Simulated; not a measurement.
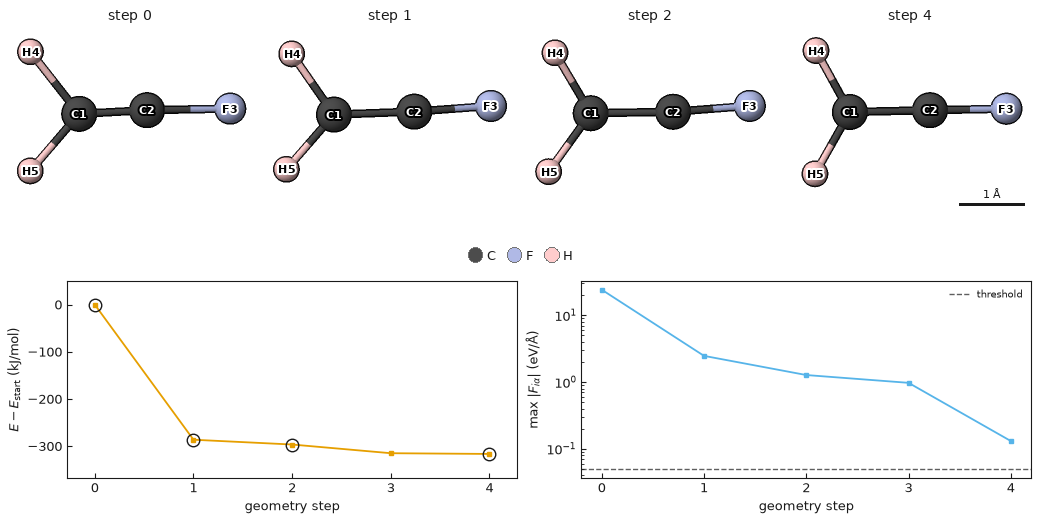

Frames of a relaxation of C2H2F (charge +1), marked on the history of the run. A ball-and-stick model, seen from a free direction.

These are results of RKS B3LYP-D4/cc-pVDZ, not measurements.

Input file:
```yaml
crystal:
  periodic: [false, false, false]
  atoms:
    - {symbol: C, position_ang: [-0.190709, 0.204174, -0.269543]}
    - {symbol: C, position_ang: [0.366039, -0.355949, 0.445157]}
    - {symbol: F, position_ang: [0.839107, -1.074885, 1.488213]}
    - {symbol: H, position_ang: [-0.513986, -0.198918, -1.416149]}
    - {symbol: H, position_ang: [-0.507543, 1.335910, -0.353934]}
basis:
  gaussian: {orbitals: cc-pVDZ}
total_charge: 1
hamiltonian: {xc: {name: B3LYP}, dispersion: d4}
relax: {f_tol: 0.05, max_steps: 5, max_displacement: 0.2}
```

Launched with:
```bash
dft run in.yaml --threads 2 --pin off --events-out ev --progress --plain --max-ram 3481MiB
```

> What happens along the run?

The relaxation stopped without meeting its thresholds, so the last structure isn't shown to be converged. It used up its limit of 5 steps. Over 4 geometry steps the energy falls by 316.4 kJ/mol. The largest force component goes from 24 to 0.13 eV/Å. The largest move after the best rigid fit is that of C1, 0.16 Å. Largest moves by element: C 0.16 Å, H 0.09 Å, F 0.08 Å. Some distances before and after: C1–C2 1.065 → 1.273 Å, C1–H4 1.258 → 1.111 Å, C2–F3 1.352 → 1.217 Å, C1–H5 1.178 → 1.109 Å. Bond angles that change, for instance: H4–C1–H5 100.0° → 120.9°, C2–C1–H5 133.9° → 120.4°, C1–C2–F3 168.5° → 179.8°. Cost: 2.9 s on 2 threads of Arm Neoverse V1, with other jobs on the host. From step 0 to 1: C1 moves most (0.13 Å), energy −286.3 kJ/mol. From step 1 to 2: C1 moves most (0.19 Å), energy −10.2 kJ/mol. From step 2 to 4: C1 moves most (0.14 Å), energy −20.0 kJ/mol.
